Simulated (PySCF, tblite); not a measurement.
# BH₃O₃: metal-cation adducts

What do calculations give for the metal-cation adducts of BH₃O₃ (`OB(O)O`)?

Programs: tblite 0.8.0 and PySCF 2.14.0, with routines of our own; each step states its level. All values are computed. Atoms count from 0.

### Step 1. The starting structure

7 atoms, charge 0, multiplicity 1; geometry from: start built from the parent or by distance geometry.

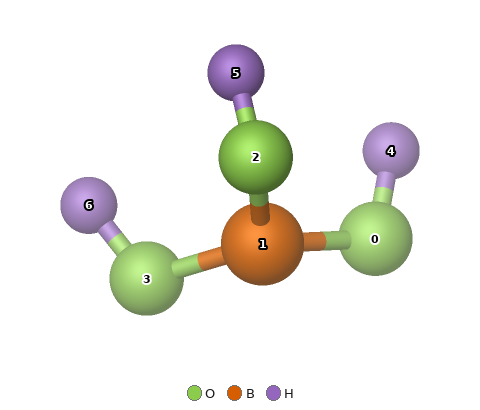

The starting geometry (oxygen green, boron orange, hydrogen purple).

### Step 2. Optimising the geometry with GFN2-xTB

What the job is given:

```
{"job": {"kind": "relax", "xc": "GFN2-xTB", "basis": "xTB"}, "charge": 0, "multiplicity": 1}
O     -1.300300    -0.740300    -0.257700
B     -0.054000    -0.068500    -0.610900
O      0.018800     1.377600    -0.431100
O      1.139000    -0.877700    -0.408100
H     -1.576400    -0.573100     0.705500
H      0.118100     1.529200     0.539000
H      1.661400    -0.637400     0.409200
```

Launch:

```bash
$ OMP_NUM_THREADS=1 python redox_run.py task.json out
```

One launch serves the whole session: the jobs run in the order shown.

The log of the run:

```text
step      E/eV     max force
  0    -408.41032    3.210
  1    -408.78441    2.595
  2    -409.09077    1.219
  3    -409.13846    0.698
  4    -409.23285    0.834
  5    -409.29740    1.031
  6    -409.43731    1.542
  7    -409.57307    1.543
  8    -409.75165    1.068
  9    -409.81225    0.967
 10    -409.83463    0.833
 11    -409.86193    0.704
 12    -409.88159    0.448
 13    -409.91458    0.465
 14    -409.98021    1.013
 15    -410.03234    1.116
 16    -410.11007    0.818
 17    -410.07706    1.758
 18    -410.12979    0.697
 19    -410.13588    0.550
 20    -410.14215    0.176
 21    -410.14410    0.183
 22    -410.14882    0.173
 23    -410.15096    0.128
 24    -410.15233    0.143
 25    -410.15352    0.157
 26    -410.15473    0.137
 27    -410.15539    0.070
 28    -410.15557    0.024
 29    -410.15560    0.011
 30    -410.15561    0.013
 31    -410.15563    0.016
 32    -410.15564    0.017
 33    -410.15565    0.012
 34    -410.15567    0.010
 35    -410.15568    0.010
 36    -410.15569    0.013
 37    -410.15570    0.014
 38    -410.15572    0.018
 39    -410.15578    0.043
 40    -410.15567    0.358
 41    -410.15628    0.147
 42    -410.15733    0.240
 43    -410.15534    0.156
 44    -410.15567    0.046
 45    -410.15577    0.075
 46    -410.15564    0.014
 47    -410.15564    0.011
 48    -410.15565    0.004
 49    -410.15399    1.541
 50    -410.18303    0.596
 51    -410.18695    0.286
 52    -410.19080    0.319
 53    -410.19980    0.712
 54    -410.21374    1.344
 55    -410.23079    1.997
 56    -410.26677    1.429
 57    -410.31814    0.498
 58    -410.30170    1.910
 59    -410.34419    0.580
 60    -410.35458    0.426
 61    -410.36843    0.938
 62    -410.38030    0.363
 63    -410.38710    0.343
 64    -410.40683    0.329
 65    -410.40879    0.123
 66    -410.40961    0.112
 67    -410.41237    0.163
 68    -410.41467    0.172
 69    -410.41760    0.098
 70    -410.41810    0.047
 71    -410.41826    0.043
 72    -410.41842    0.044
 73    -410.41859    0.029
 74    -410.41872    0.042
 75    -410.41885    0.050
 76    -410.41897    0.045
 77    -410.41910    0.030
 78    -410.41920    0.018
 79    -410.41924    0.016
 80    -410.41925    0.011
 81    -410.41926    0.009
```

Relaxation path: (not every step is listed)

| step | energy from step 0 (eV) | largest force (eV/Å) |
| --- | --- | --- |
| 0 | 0.0000 | 3.2102 |
| 1 | -0.3741 | 2.5953 |
| 2 | -0.6805 | 1.2194 |
| 3 | -0.7281 | 0.6976 |
| 4 | -0.8225 | 0.8344 |
| 5 | -0.8871 | 1.0306 |
| 6 | -1.0270 | 1.5416 |
| 7 | -1.1627 | 1.5425 |
| 8 | -1.3413 | 1.0675 |
| 14 | -1.5699 | 1.0126 |
| 20 | -1.7318 | 0.1765 |
| 26 | -1.7444 | 0.1372 |
| 32 | -1.7453 | 0.0175 |
| 38 | -1.7454 | 0.0175 |
| 44 | -1.7453 | 0.0464 |
| 50 | -1.7727 | 0.5960 |
| 56 | -1.8564 | 1.4295 |
| 62 | -1.9700 | 0.3632 |
| 68 | -2.0043 | 0.1721 |
| 74 | -2.0084 | 0.0425 |
| 76 | -2.0086 | 0.0448 |
| 77 | -2.0088 | 0.0303 |
| 78 | -2.0089 | 0.0184 |
| 79 | -2.0089 | 0.0164 |
| 80 | -2.0089 | 0.0114 |
| 81 | -2.0089 | 0.0088 |

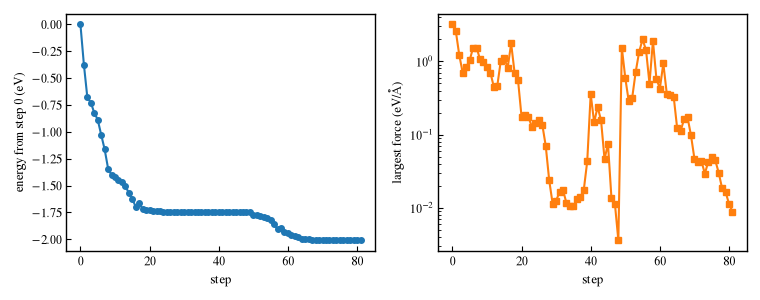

Energy and force, step by step.

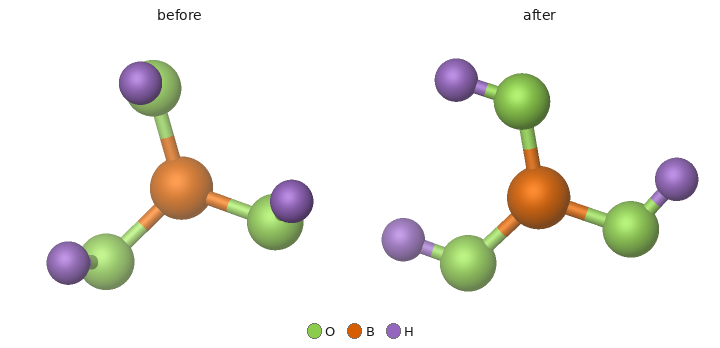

Before and after, at one scale.

Distances of close pairs at the start and the end, largest changes first:

| bond | before (Å) | after (Å) | change (Å) |
| --- | --- | --- | --- |
| B1–O3 | 1.456 | 1.350 | -0.106 |
| O0–B1 | 1.459 | 1.357 | -0.102 |
| B1–O2 | 1.459 | 1.372 | -0.087 |
| O0–H4 | 1.016 | 0.956 | -0.060 |
| O3–H6 | 0.999 | 0.957 | -0.043 |
| O2–H5 | 0.987 | 0.956 | -0.031 |

The end geometry stands in the next job.

### Step 3. Harmonic vibrations with GFN2-xTB

What the job is given:

```
{"job": {"kind": "ir", "xc": "GFN2-xTB", "basis": "xTB"}, "charge": 0, "multiplicity": 1}
O     -1.170227    -0.810756     0.036895
B      0.047259    -0.216181    -0.043301
O      0.256303     1.132339     0.101898
O      1.115369    -1.006752    -0.278928
H     -1.917169    -0.237568     0.200663
H     -0.507963     1.679677     0.274222
H      1.939341    -0.522844    -0.323218
```

The log of the run:

```text
mode    cm-1     km/mol
  1     393.4     17.82
  2     399.2      3.00
  3     411.5     18.96
  4     474.2     81.03
  5     519.3    109.15
  6     591.2    428.70
  7     842.0      4.26
  8     906.8    287.68
  9     954.0    163.34
 10     972.9     10.93
 11    1255.8    683.55
 12    1345.2    415.98
 13    3645.5     21.71
 14    3652.4      4.85
 15    3655.7     18.07
ZPE 119.740  H(298)-E 134.304  G(298)-E 50.038 kJ/mol  S 282.63 J/(mol K)
```

The strongest bands and the atoms that carry them (share of the mass-weighted mode):

```
cm⁻¹  km/mol                      atoms
 474    81.0  H5 61 %, H6 14 %, H4 10 %
 519   109.2  H6 54 %, B1 27 %, H4 13 %
 591   428.7           B1 55 %, H6 18 %
 907   287.7  H4 48 %, H5 27 %, H6 13 %
 954   163.3  H5 46 %, H6 20 %, O3 16 %
1256   683.5                    B1 68 %
1345   416.0           B1 71 %, O3 12 %
3646    21.7           H6 75 %, H4 11 %
```

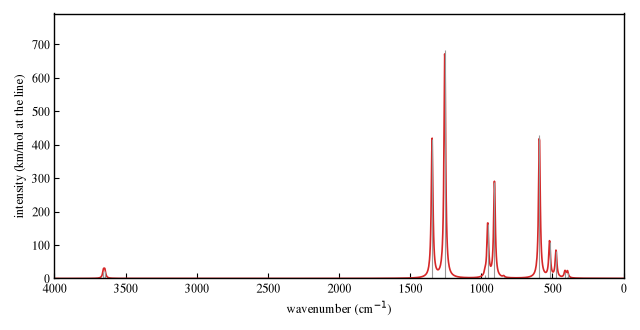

The infrared spectrum from these modes, unscaled. Lines are broadened to a width of 14 cm⁻¹ (Lorentzian).

### Step 4. Relaxing the molecule at PBE0-D3(BJ)/def2-SVP

The job, as its differences from that of step 3:

```diff
@@ -1,2 +1,2 @@
-{"job": {"kind": "ir", "xc": "GFN2-xTB", "basis": "xTB"}, "charge": 0, "multiplicity": 1}
+{"job": {"xc": "PBE0", "basis": "def2-SVP", "d3": "d3bj", "grid": 1, "kind": "geom"}, "charge": 0, "multiplicity": 1}
 O     -1.170227    -0.810756     0.036895
```

The log of the run:

```text
step   0  E = -252.02407507  max force = 0.009667
step   1  E = -252.02442989  max force = 0.002915
step   2  E = -252.02444318  max force = 0.000293
optimisation converged
```

Wall time 3.2 s (1 thread of Arm Neoverse V2, shared host).

Along the way:

```
step  energy from step 0 (eV)  largest force component (eV/Å)
   0                   0.0000                          0.4971
   1                  -0.0097                          0.1499
   2                  -0.0100                          0.0151
```

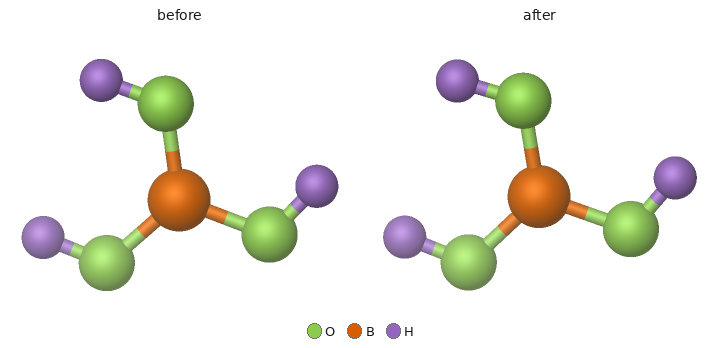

Before and after, at one scale.

Close pairs (by a distance rule), those that changed most:

```
 bond  before (Å)  after (Å)  change (Å)
B1–O3       1.350      1.358      +0.009
O0–B1       1.357      1.366      +0.008
O3–H6       0.957      0.961      +0.005
O2–H5       0.956      0.959      +0.004
O0–H4       0.956      0.959      +0.003
B1–O2       1.372      1.375      +0.002
```

The next job starts from the end point, and lists it.

```
                         at the end point                 value
  point group (found at 0.08 Å tolerance)                    Cs
rotational constants (GHz, main isotopes)  10.189, 9.800, 4.995
                        dipole moment (D)                  3.14
```

### Step 5. Harmonic vibrations (BH₃O₃): PBE0-D3(BJ)/def2-SVP

What the job is given:

```
{"job": {"xc": "PBE0", "basis": "def2-SVP", "d3": "d3bj", "grid": 2, "kind": "hessian"}, "charge": 0, "multiplicity": 1}
O     -1.150925    -0.851583     0.016979
B      0.054021    -0.211836    -0.045987
O      0.234312     1.140333     0.123007
O      1.146120    -0.980213    -0.294070
H     -1.901362    -0.280373     0.189029
H     -0.563789     1.643882     0.296292
H      1.944739    -0.445673    -0.320601
```

The log of the run:

```text
coarse grid: 6208 points
cycle   1  E = -251.7934064499  dE =  5.923e-01  |g| = 9.906e-01  |ddm| = 2.739e+00
cycle   2  E = -251.6798961489  dE =  1.135e-01  |g| = 1.273e+00  |ddm| = 1.409e+00
cycle   3  E = -251.9745063626  dE = -2.946e-01  |g| = 5.220e-02  |ddm| = 8.099e-01
cycle   4  E = -251.9748788253  dE = -3.725e-04  |g| = 2.988e-02  |ddm| = 5.510e-02
cycle   5  E = -251.9750316792  dE = -1.529e-04  |g| = 7.944e-03  |ddm| = 2.208e-02
cycle   6  E = -251.9750433982  dE = -1.172e-05  |g| = 1.205e-03  |ddm| = 6.293e-03
cycle   7  E = -251.9750436803  dE = -2.821e-07  |g| = 2.700e-04  |ddm| = 1.185e-03
final grid: 60952 points
cycle   8  E = -252.0244369138  dE = -2.548e-05  |g| = 5.597e-03  |ddm| = 1.464e-02
cycle   9  E = -252.0244334535  dE =  3.460e-06  |g| = 7.164e-03  |ddm| = 7.925e-03
cycle  10  E = -252.0244426185  dE = -9.165e-06  |g| = 2.229e-04  |ddm| = 4.338e-03
cycle  11  E = -252.0244426268  dE = -8.255e-09  |g| = 1.366e-04  |ddm| = 3.236e-04
cycle  12  E = -252.0244426300  dE = -3.245e-09  |g| = 4.378e-05  |ddm| = 1.084e-04
cycle  13  E = -252.0244426304  dE = -3.624e-10  |g| = 5.646e-06  |ddm| = 3.440e-05
cycle  14  E = -252.0244426304  dE = -4.661e-12  |g| = 1.237e-06  |ddm| = 4.507e-06
converged SCF energy = -252.0244426304

mode    cm-1
  1     281.9
  2     449.3
  3     459.0
  4     468.3
  5     512.7
  6     675.9
  7     895.5
  8     928.4
  9    1020.9
 10    1033.7
 11    1453.3
 12    1511.0
 13    3936.8
 14    3950.0
 15    3967.1
ZPE 128.861  H(298)-E 143.320  G(298)-E 59.035 kJ/mol  S 282.69 J/(mol K)
```

It took 29 s on 1 thread of Arm Neoverse V2, shared host; peak memory 1.1 GiB.

Zero-point energy 128.86 kJ/mol (xTB gave 119.74).

### Step 6. Single point (BH3O3): wB97X-D3(BJ)/def2-TZVP

Geometry: PBE0-D3(BJ)/def2-SVP.

The job, as its differences from that of step 5:

```diff
@@ -1,2 +1,2 @@
-{"job": {"xc": "PBE0", "basis": "def2-SVP", "d3": "d3bj", "grid": 2, "kind": "hessian"}, "charge": 0, "multiplicity": 1}
+{"job": {"kind": "sp", "xc": "wB97X", "basis": "def2-TZVP", "d3": "d3bj", "grid": 2}, "charge": 0, "multiplicity": 1}
 O     -1.150925    -0.851583     0.016979
```

The log of the run:

```text
coarse grid: 6208 points
cycle   1  E = -252.4765476658  dE =  6.268e-01  |g| = 9.637e-01  |ddm| = 1.949e+00
cycle   2  E = -252.5082044750  dE = -3.166e-02  |g| = 9.447e-01  |ddm| = 8.662e-01
cycle   3  E = -252.6462662763  dE = -1.381e-01  |g| = 4.313e-02  |ddm| = 4.001e-01
cycle   4  E = -252.6466934365  dE = -4.272e-04  |g| = 1.726e-02  |ddm| = 3.890e-02
cycle   5  E = -252.6467440317  dE = -5.060e-05  |g| = 9.947e-03  |ddm| = 1.499e-02
cycle   6  E = -252.6467607058  dE = -1.667e-05  |g| = 1.227e-03  |ddm| = 5.358e-03
cycle   7  E = -252.6467611966  dE = -4.908e-07  |g| = 2.320e-04  |ddm| = 1.555e-03
final grid: 60952 points
cycle   8  E = -252.6499283483  dE = -5.229e-05  |g| = 3.525e-03  |ddm| = 3.528e-02
cycle   9  E = -252.6499289014  dE = -5.531e-07  |g| = 2.817e-03  |ddm| = 3.427e-03
cycle  10  E = -252.6499300679  dE = -1.166e-06  |g| = 3.703e-04  |ddm| = 1.225e-03
cycle  11  E = -252.6499300967  dE = -2.881e-08  |g| = 7.610e-05  |ddm| = 2.576e-04
cycle  12  E = -252.6499300982  dE = -1.488e-09  |g| = 3.376e-05  |ddm| = 1.002e-04
converged SCF energy = -252.6499300982
```

Run time: 2.5 s. Hardware: 1 thread of Arm Neoverse V2, shared host.

(Continued in part 2 of 4.)
